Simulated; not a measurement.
# Run report: C2H10BNSi, molecular dynamics (part 1 of 3)

The run: molecular dynamics of C2H10BNSi. Method and program: RKS B3LYP/def2-SVP.

It belongs to a series of runs on one base structure; here: dynamics from the highest image of the converged band. Figures and captions count atoms from 1; the log counts them from 0 in places.

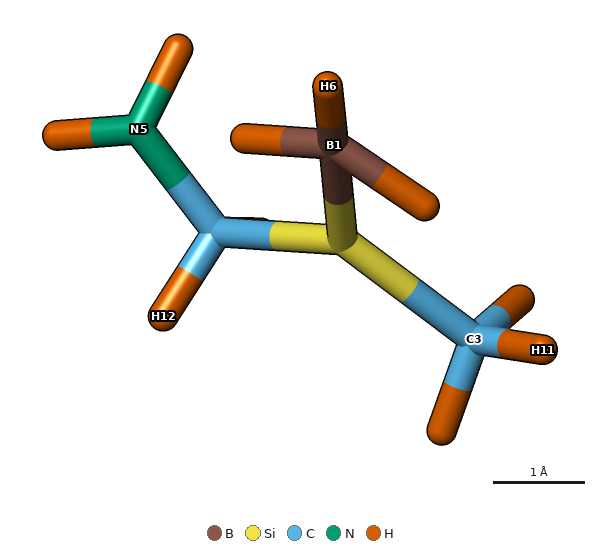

**Figure 1.** The input geometry (stick view, seen at an oblique angle; atoms are numbered from 1 in the order of the input). Bond lengths as drawn: B–H 1.19 to 1.22 Å, B–Si 1.88 Å, C–H 1.10 to 1.11 Å, C–N 1.45 Å, C–Si 1.90 to 1.92 Å and H–N 1.02 Å.

## Input
```yaml
crystal:
  periodic: [false, false, false]
  atoms:
    - { symbol: B, position_ang: [0.720083, 1.711105, 0.956694] }
    - { symbol: Si, position_ang: [0.45477, -0.016424, 0.263332] }
    - { symbol: C, position_ang: [1.772911, -1.341468, -0.06227] }
    - { symbol: C, position_ang: [-1.271186, -0.549115, -0.38561] }
    - { symbol: "N", position_ang: [-2.131998, 0.616465, -0.488885] }
    - { symbol: H, position_ang: [0.894671, 2.792309, 1.426842] }
    - { symbol: H, position_ang: [-0.433849, 1.442352, 0.648755] }
    - { symbol: H, position_ang: [1.700818, 0.995624, 0.892236] }
    - { symbol: H, position_ang: [1.922314, -1.490521, -1.144525] }
    - { symbol: H, position_ang: [1.461562, -2.30829, 0.366991] }
    - { symbol: H, position_ang: [2.740893, -1.069384, 0.384645] }
    - { symbol: H, position_ang: [-1.710116, -1.25153, 0.344473] }
    - { symbol: H, position_ang: [-1.127296, -1.132445, -1.320516] }
    - { symbol: H, position_ang: [-1.89868, 1.188216, -1.300061] }
    - { symbol: H, position_ang: [-3.116894, 0.362407, -0.552801] }
basis:
  gaussian: { orbitals: def2-SVP }
hamiltonian:
  xc: b3lyp
md:
  timestep: 0.5
  n_steps: 90
  ensemble: nve
  temperature: 300.0
  initial_velocities: maxwell_boltzmann
  seed: 2855
```

Hardware: 2 threads of Arm Neoverse V2, 24 GiB of memory available, shared host.

Command:
```bash
dft run input.yaml --threads 2 --pin off --max-ram 3072MiB --backend cpu --events-out ev --progress --plain --runs-dir out
```

## The program's output
```
Engine: dft, aarch64-unknown-linux-gnu
Functional definition: B3LYP
  parameter a0 = 0.2
  parameter ax = 0.72
  parameter ac = 0.81
  exchange = (1 - a0 - ax)*slater_x + ax*b88_x + a0*exact_x
  correlation = (1 - ac)*vwn_rpa_c + ac*lyp_c
1375 factors; integrals over basis functions are off by at most 3.8e-4 eV
mean field evaluation 1: about -12260.7157 eV, gradient 6.9e1 eV
mean field evaluation 2: about -12253.5150 eV, gradient 8.5e1 eV
mean field evaluation 4: about -12273.0746 eV, gradient 3.8e0 eV
mean field evaluation 8: about -12273.1255 eV, gradient 8.2e-2 eV
mean field evaluation 16: about -12273.1256 eV, gradient 2.5e-5 eV
mean field -12273.12555732 eV, -451.0290452082 hartree, gradient 2.5e-5 eV, S^2 0.000000; 0 other end points of the search recorded, 0 dependent functions left out
the calculation of the forces begins
reference -12273.12583970 eV, -451.0290555855 hartree; 24, 24 occupied and 100, 100 virtual orbitals, 1375 factors
md step     0: t =     0.00 fs  T =   300.0 K  F+E_penalty+E_count = -12273.12555732 eV  E_kin = 0.504114 eV  conserved = -12272.62144333 eV  (27 SCF iters)
these checks for a lower state are left out or cut short: starts, cluster_reference, orbital_swaps, neighbouring_geometries, increment
1375 factors; integrals over basis functions are off by at most 4.1e-4 eV
mean field -12273.10756870 eV, -451.0283841386 hartree, gradient 1.8e-5 eV, S^2 0.000000; 0 other end points of the search recorded, 0 dependent functions left out
the calculation of the forces begins
reference -12273.10785116 eV, -451.0283945187 hartree; 24, 24 occupied and 100, 100 virtual orbitals, 1375 factors
md step     1: t =     0.50 fs  T =   289.5 K  F+E_penalty+E_count = -12273.10756870 eV  E_kin = 0.486535 eV  conserved = -12272.62103377 eV  (30 SCF iters)
[... from here on the SCF iterations and repeated set-up lines of each step are left out, up to the last step ...]
md step     2: t =     1.00 fs  T =   262.6 K  F+E_penalty+E_count = -12273.06141785 eV  E_kin = 0.441269 eV  conserved = -12272.62014895 eV  (30 SCF iters)
md step     3: t =     1.50 fs  T =   227.1 K  F+E_penalty+E_count = -12273.00074644 eV  E_kin = 0.381655 eV  conserved = -12272.61909117 eV  (30 SCF iters)
md step     4: t =     2.00 fs  T =   192.7 K  F+E_penalty+E_count = -12272.94206029 eV  E_kin = 0.323890 eV  conserved = -12272.61817025 eV  (30 SCF iters)
md step     5: t =     2.50 fs  T =   167.9 K  F+E_penalty+E_count = -12272.89980254 eV  E_kin = 0.282167 eV  conserved = -12272.61763518 eV  (31 SCF iters)
md step     6: t =     3.00 fs  T =   157.6 K  F+E_penalty+E_count = -12272.88238384 eV  E_kin = 0.264764 eV  conserved = -12272.61761952 eV  (25 SCF iters)
md step     7: t =     3.50 fs  T =   161.8 K  F+E_penalty+E_count = -12272.89006566 eV  E_kin = 0.271958 eV  conserved = -12272.61810746 eV  (30 SCF iters)
md step     8: t =     4.00 fs  T =   176.3 K  F+E_penalty+E_count = -12272.91522304 eV  E_kin = 0.296287 eV  conserved = -12272.61893579 eV  (31 SCF iters)
md step     9: t =     4.50 fs  T =   193.5 K  F+E_penalty+E_count = -12272.94494397 eV  E_kin = 0.325109 eV  conserved = -12272.61983494 eV  (31 SCF iters)
md step    10: t =     5.00 fs  T =   205.2 K  F+E_penalty+E_count = -12272.96531485 eV  E_kin = 0.344818 eV  conserved = -12272.62049688 eV  (31 SCF iters)
md step    11: t =     5.50 fs  T =   205.7 K  F+E_penalty+E_count = -12272.96626564 eV  E_kin = 0.345597 eV  conserved = -12272.62066888 eV  (30 SCF iters)
md step    12: t =     6.00 fs  T =   193.5 K  F+E_penalty+E_count = -12272.94546168 eV  E_kin = 0.325200 eV  conserved = -12272.62026171 eV  (31 SCF iters)
md step    13: t =     6.50 fs  T =   172.7 K  F+E_penalty+E_count = -12272.90955927 eV  E_kin = 0.290130 eV  conserved = -12272.61942960 eV  (31 SCF iters)
md step    14: t =     7.00 fs  T =   150.7 K  F+E_penalty+E_count = -12272.87170363 eV  E_kin = 0.253169 eV  conserved = -12272.61853457 eV  (31 SCF iters)
md step    15: t =     7.50 fs  T =   135.7 K  F+E_penalty+E_count = -12272.84592575 eV  E_kin = 0.227961 eV  conserved = -12272.61796438 eV  (31 SCF iters)
md step    16: t =     8.00 fs  T =   132.9 K  F+E_penalty+E_count = -12272.84121813 eV  E_kin = 0.223305 eV  conserved = -12272.61791316 eV  (31 SCF iters)
md step    17: t =     8.50 fs  T =   142.9 K  F+E_penalty+E_count = -12272.85850326 eV  E_kin = 0.240194 eV  conserved = -12272.61830924 eV  (28 SCF iters)
md step    18: t =     9.00 fs  T =   162.3 K  F+E_penalty+E_count = -12272.89163039 eV  E_kin = 0.272716 eV  conserved = -12272.61891475 eV  (31 SCF iters)
md step    19: t =     9.50 fs  T =   185.4 K  F+E_penalty+E_count = -12272.93099917 eV  E_kin = 0.311524 eV  conserved = -12272.61947560 eV  (30 SCF iters)
md step    20: t =    10.00 fs  T =   206.9 K  F+E_penalty+E_count = -12272.96756598 eV  E_kin = 0.347752 eV  conserved = -12272.61981412 eV  (31 SCF iters)
md step    21: t =    10.50 fs  T =   223.7 K  F+E_penalty+E_count = -12272.99572181 eV  E_kin = 0.375864 eV  conserved = -12272.61985818 eV  (31 SCF iters)
md step    22: t =    11.00 fs  T =   235.0 K  F+E_penalty+E_count = -12273.01451284 eV  E_kin = 0.394881 eV  conserved = -12272.61963165 eV  (31 SCF iters)
md step    23: t =    11.50 fs  T =   242.9 K  F+E_penalty+E_count = -12273.02731668 eV  E_kin = 0.408091 eV  conserved = -12272.61922615 eV  (31 SCF iters)
md step    24: t =    12.00 fs  T =   250.9 K  F+E_penalty+E_count = -12273.04039995 eV  E_kin = 0.421628 eV  conserved = -12272.61877169 eV  (31 SCF iters)
md step    25: t =    12.50 fs  T =   263.3 K  F+E_penalty+E_count = -12273.06083968 eV  E_kin = 0.442429 eV  conserved = -12272.61841097 eV  (29 SCF iters)
md step    26: t =    13.00 fs  T =   283.3 K  F+E_penalty+E_count = -12273.09425919 eV  E_kin = 0.475991 eV  conserved = -12272.61826828 eV  (30 SCF iters)
md step    27: t =    13.50 fs  T =   312.1 K  F+E_penalty+E_count = -12273.14290734 eV  E_kin = 0.524502 eV  conserved = -12272.61840531 eV  (30 SCF iters)
md step    28: t =    14.00 fs  T =   348.7 K  F+E_penalty+E_count = -12273.20477971 eV  E_kin = 0.586005 eV  conserved = -12272.61877443 eV  (30 SCF iters)
md step    29: t =    14.50 fs  T =   389.9 K  F+E_penalty+E_count = -12273.27443840 eV  E_kin = 0.655227 eV  conserved = -12272.61921112 eV  (30 SCF iters)
md step    30: t =    15.00 fs  T =   432.1 K  F+E_penalty+E_count = -12273.34556233 eV  E_kin = 0.726058 eV  conserved = -12272.61950474 eV  (30 SCF iters)
md step    31: t =    15.50 fs  T =   472.9 K  F+E_penalty+E_count = -12273.41410693 eV  E_kin = 0.794571 eV  conserved = -12272.61953576 eV  (30 SCF iters)
md step    32: t =    16.00 fs  T =   512.2 K  F+E_penalty+E_count = -12273.48001373 eV  E_kin = 0.860622 eV  conserved = -12272.61939184 eV  (30 SCF iters)
md step    33: t =    16.50 fs  T =   551.4 K  F+E_penalty+E_count = -12273.54583032 eV  E_kin = 0.926495 eV  conserved = -12272.61933526 eV  (30 SCF iters)
md step    34: t =    17.00 fs  T =   591.1 K  F+E_penalty+E_count = -12273.61284150 eV  E_kin = 0.993253 eV  conserved = -12272.61958822 eV  (29 SCF iters)
md step    35: t =    17.50 fs  T =   629.5 K  F+E_penalty+E_count = -12273.67784620 eV  E_kin = 1.057732 eV  conserved = -12272.62011415 eV  (29 SCF iters)
md step    36: t =    18.00 fs  T =   662.4 K  F+E_penalty+E_count = -12273.73367100 eV  E_kin = 1.113040 eV  conserved = -12272.62063136 eV  (27 SCF iters)
md step    37: t =    18.50 fs  T =   685.8 K  F+E_penalty+E_count = -12273.77321245 eV  E_kin = 1.152354 eV  conserved = -12272.62085881 eV  (29 SCF iters)
md step    38: t =    19.00 fs  T =   697.9 K  F+E_penalty+E_count = -12273.79351134 eV  E_kin = 1.172765 eV  conserved = -12272.62074590 eV  (29 SCF iters)
md step    39: t =    19.50 fs  T =   699.9 K  F+E_penalty+E_count = -12273.79655102 eV  E_kin = 1.176075 eV  conserved = -12272.62047590 eV  (29 SCF iters)
md step    40: t =    20.00 fs  T =   694.1 K  F+E_penalty+E_count = -12273.78665323 eV  E_kin = 1.166374 eV  conserved = -12272.62027958 eV  (29 SCF iters)
md step    41: t =    20.50 fs  T =   682.5 K  F+E_penalty+E_count = -12273.76710439 eV  E_kin = 1.146850 eV  conserved = -12272.62025457 eV  (29 SCF iters)
md step    42: t =    21.00 fs  T =   665.5 K  F+E_penalty+E_count = -12273.73862492 eV  E_kin = 1.118285 eV  conserved = -12272.62034039 eV  (29 SCF iters)
md step    43: t =    21.50 fs  T =   642.6 K  F+E_penalty+E_count = -12273.70015087 eV  E_kin = 1.079735 eV  conserved = -12272.62041630 eV  (29 SCF iters)
md step    44: t =    22.00 fs  T =   613.1 K  F+E_penalty+E_count = -12273.65061041 eV  E_kin = 1.030214 eV  conserved = -12272.62039630 eV  (29 SCF iters)
md step    45: t =    22.50 fs  T =   577.3 K  F+E_penalty+E_count = -12273.59029408 eV  E_kin = 0.970038 eV  conserved = -12272.62025657 eV  (29 SCF iters)
md step    46: t =    23.00 fs  T =   536.4 K  F+E_penalty+E_count = -12273.52134851 eV  E_kin = 0.901339 eV  conserved = -12272.62000914 eV  (29 SCF iters)
md step    47: t =    23.50 fs  T =   492.8 K  F+E_penalty+E_count = -12273.44771894 eV  E_kin = 0.828055 eV  conserved = -12272.61966425 eV  (29 SCF iters)
md step    48: t =    24.00 fs  T =   449.8 K  F+E_penalty+E_count = -12273.37505814 eV  E_kin = 0.755844 eV  conserved = -12272.61921411 eV  (29 SCF iters)
md step    49: t =    24.50 fs  T =   411.9 K  F+E_penalty+E_count = -12273.31081395 eV  E_kin = 0.692157 eV  conserved = -12272.61865667 eV  (29 SCF iters)
md step    50: t =    25.00 fs  T =   384.5 K  F+E_penalty+E_count = -12273.26411415 eV  E_kin = 0.646056 eV  conserved = -12272.61805818 eV  (29 SCF iters)
md step    51: t =    25.50 fs  T =   373.1 K  F+E_penalty+E_count = -12273.24454018 eV  E_kin = 0.626935 eV  conserved = -12272.61760527 eV  (29 SCF iters)
md step    52: t =    26.00 fs  T =   381.8 K  F+E_penalty+E_count = -12273.25912807 eV  E_kin = 0.641569 eV  conserved = -12272.61755934 eV  (29 SCF iters)
md step    53: t =    26.50 fs  T =   410.8 K  F+E_penalty+E_count = -12273.30843199 eV  E_kin = 0.690353 eV  conserved = -12272.61807899 eV  (29 SCF iters)
md step    54: t =    27.00 fs  T =   455.4 K  F+E_penalty+E_count = -12273.38428052 eV  E_kin = 0.765235 eV  conserved = -12272.61904583 eV  (29 SCF iters)
md step    55: t =    27.50 fs  T =   506.8 K  F+E_penalty+E_count = -12273.47169068 eV  E_kin = 0.851609 eV  conserved = -12272.62008152 eV  (28 SCF iters)
md step    56: t =    28.00 fs  T =   555.8 K  F+E_penalty+E_count = -12273.55464593 eV  E_kin = 0.933885 eV  conserved = -12272.62076053 eV  (29 SCF iters)
md step    57: t =    28.50 fs  T =   596.2 K  F+E_penalty+E_count = -12273.62260614 eV  E_kin = 1.001768 eV  conserved = -12272.62083840 eV  (29 SCF iters)
md step    58: t =    29.00 fs  T =   627.2 K  F+E_penalty+E_count = -12273.67432562 eV  E_kin = 1.053980 eV  conserved = -12272.62034513 eV  (29 SCF iters)
md step    59: t =    29.50 fs  T =   653.4 K  F+E_penalty+E_count = -12273.71744871 eV  E_kin = 1.097899 eV  conserved = -12272.61954965 eV  (29 SCF iters)
md step    60: t =    30.00 fs  T =   681.7 K  F+E_penalty+E_count = -12273.76437271 eV  E_kin = 1.145525 eV  conserved = -12272.61884731 eV  (29 SCF iters)
md step    61: t =    30.50 fs  T =   718.6 K  F+E_penalty+E_count = -12273.82615261 eV  E_kin = 1.207554 eV  conserved = -12272.61859839 eV  (29 SCF iters)
md step    62: t =    31.00 fs  T =   766.5 K  F+E_penalty+E_count = -12273.90696555 eV  E_kin = 1.288002 eV  conserved = -12272.61896376 eV  (29 SCF iters)
md step    63: t =    31.50 fs  T =   822.3 K  F+E_penalty+E_count = -12274.00160604 eV  E_kin = 1.381774 eV  conserved = -12272.61983201 eV  (29 SCF iters)
md step    64: t =    32.00 fs  T =   878.5 K  F+E_penalty+E_count = -12274.09708098 eV  E_kin = 1.476184 eV  conserved = -12272.62089747 eV  (29 SCF iters)
md step    65: t =    32.50 fs  T =   925.6 K  F+E_penalty+E_count = -12274.17720418 eV  E_kin = 1.555384 eV  conserved = -12272.62182006 eV  (29 SCF iters)
md step    66: t =    33.00 fs  T =   955.4 K  F+E_penalty+E_count = -12274.22785900 eV  E_kin = 1.605513 eV  conserved = -12272.62234639 eV  (29 SCF iters)
md step    67: t =    33.50 fs  T =   963.3 K  F+E_penalty+E_count = -12274.24107878 eV  E_kin = 1.618739 eV  conserved = -12272.62234014 eV  (29 SCF iters)
md step    68: t =    34.00 fs  T =   949.5 K  F+E_penalty+E_count = -12274.21731137 eV  E_kin = 1.595532 eV  conserved = -12272.62177955 eV  (29 SCF iters)
md step    69: t =    34.50 fs  T =   919.4 K  F+E_penalty+E_count = -12274.16575359 eV  E_kin = 1.544971 eV  conserved = -12272.62078227 eV  (29 SCF iters)
md step    70: t =    35.00 fs  T =   882.4 K  F+E_penalty+E_count = -12274.10235034 eV  E_kin = 1.482710 eV  conserved = -12272.61964077 eV  (30 SCF iters)
md step    71: t =    35.50 fs  T =   848.8 K  F+E_penalty+E_count = -12274.04508642 eV  E_kin = 1.426318 eV  conserved = -12272.61876861 eV  (29 SCF iters)
md step    72: t =    36.00 fs  T =   826.6 K  F+E_penalty+E_count = -12274.00757674 eV  E_kin = 1.389070 eV  conserved = -12272.61850684 eV  (29 SCF iters)
md step    73: t =    36.50 fs  T =   818.3 K  F+E_penalty+E_count = -12273.99388519 eV  E_kin = 1.374972 eV  conserved = -12272.61891357 eV  (29 SCF iters)
md step    74: t =    37.00 fs  T =   820.0 K  F+E_penalty+E_count = -12273.99763438 eV  E_kin = 1.377903 eV  conserved = -12272.61973120 eV  (29 SCF iters)
md step    75: t =    37.50 fs  T =   824.4 K  F+E_penalty+E_count = -12274.00587858 eV  E_kin = 1.385312 eV  conserved = -12272.62056629 eV  (27 SCF iters)
md step    76: t =    38.00 fs  T =   823.6 K  F+E_penalty+E_count = -12274.00513337 eV  E_kin = 1.384020 eV  conserved = -12272.62111316 eV  (29 SCF iters)
md step    77: t =    38.50 fs  T =   812.3 K  F+E_penalty+E_count = -12273.98623458 eV  E_kin = 1.364981 eV  conserved = -12272.62125407 eV  (29 SCF iters)
md step    78: t =    39.00 fs  T =   788.7 K  F+E_penalty+E_count = -12273.94641452 eV  E_kin = 1.325394 eV  conserved = -12272.62102095 eV  (30 SCF iters)
md step    79: t =    39.50 fs  T =   754.9 K  F+E_penalty+E_count = -12273.88900016 eV  E_kin = 1.268487 eV  conserved = -12272.62051360 eV  (29 SCF iters)
md step    80: t =    40.00 fs  T =   715.3 K  F+E_penalty+E_count = -12273.82186290 eV  E_kin = 1.202002 eV  conserved = -12272.61986060 eV  (29 SCF iters)
md step    81: t =    40.50 fs  T =   676.1 K  F+E_penalty+E_count = -12273.75528782 eV  E_kin = 1.136069 eV  conserved = -12272.61921884 eV  (29 SCF iters)
md step    82: t =    41.00 fs  T =   643.1 K  F+E_penalty+E_count = -12273.69937974 eV  E_kin = 1.080614 eV  conserved = -12272.61876575 eV  (30 SCF iters)
md step    83: t =    41.50 fs  T =   620.5 K  F+E_penalty+E_count = -12273.66124738 eV  E_kin = 1.042610 eV  conserved = -12272.61863698 eV  (29 SCF iters)
md step    84: t =    42.00 fs  T =   609.4 K  F+E_penalty+E_count = -12273.64293805 eV  E_kin = 1.024101 eV  conserved = -12272.61883723 eV  (29 SCF iters)
md step    85: t =    42.50 fs  T =   608.3 K  F+E_penalty+E_count = -12273.64139607 eV  E_kin = 1.022182 eV  conserved = -12272.61921394 eV  (29 SCF iters)
md step    86: t =    43.00 fs  T =   613.7 K  F+E_penalty+E_count = -12273.65077988 eV  E_kin = 1.031240 eV  conserved = -12272.61953992 eV  (29 SCF iters)
md step    87: t =    43.50 fs  T =   622.6 K  F+E_penalty+E_count = -12273.66592700 eV  E_kin = 1.046286 eV  conserved = -12272.61964079 eV  (30 SCF iters)
md step    88: t =    44.00 fs  T =   634.1 K  F+E_penalty+E_count = -12273.68506022 eV  E_kin = 1.065581 eV  conserved = -12272.61947875 eV  (29 SCF iters)
md step    89: t =    44.50 fs  T =   649.4 K  F+E_penalty+E_count = -12273.71039686 eV  E_kin = 1.091228 eV  conserved = -12272.61916932 eV  (29 SCF iters)
these checks for a lower state are left out or cut short: starts, cluster_reference, orbital_swaps, neighbouring_geometries, increment
1375 factors; integrals over basis functions are off by at most 4.1e-4 eV
mean field -12273.74638116 eV, -451.0518600636 hartree, gradient 1.5e-5 eV, S^2 0.000000; 0 other end points of the search recorded, 0 dependent functions left out
the calculation of the forces begins
reference -12273.74666805 eV, -451.0518706066 hartree; 24, 24 occupied and 100, 100 virtual orbitals, 1375 factors
1375 factors; integrals over basis functions are off by at most 4.1e-4 eV
mean field evaluation 736: about -12273.7464 eV, gradient 4.2e-5 eV
mean field -12273.74638116 eV, -451.0518600636 hartree, gradient 1.5e-5 eV, S^2 0.000000; 1 other end points of the search recorded, 0 dependent functions left out
the calculation of the forces begins
reference -12273.74666805 eV, -451.0518706066 hartree; 24, 24 occupied and 100, 100 virtual orbitals, 1375 factors
md step    90: t =    45.00 fs  T =   671.0 K  F+E_penalty+E_count = -12273.74638116 eV  E_kin = 1.127451 eV  conserved = -12272.61893000 eV  (27 SCF iters)
```

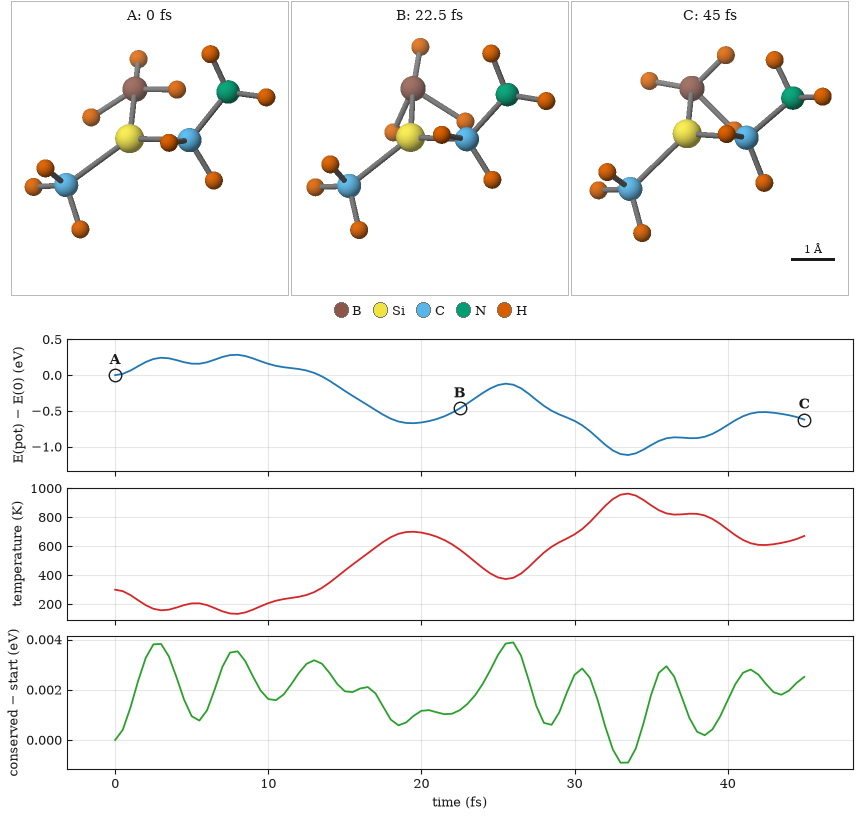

**Figure 2.** Frames of the molecular dynamics (ball-and-stick, seen at a tilt) above the curves, on which the letters mark them. The trajectory kept here has 91 frames over 45 fs. The temperature starts at 300 K, ranges from 133 to 963 K and averages 680 K over the second half. The potential energy ends 0.621 eV below its first value. The conserved quantity stays within 0.0048 eV. After an unweighted best fit of the last frame on the first, the root-mean-square displacement is 0.60 Å, and H6 has moved furthest (1.39 Å).

Time and hardware: the B3LYP/def2-SVP dynamics run behind this (15 atoms in its input) needed 4.8 min on 2 threads of Arm Neoverse V2. The machine was shared with other jobs. The program was a development build.
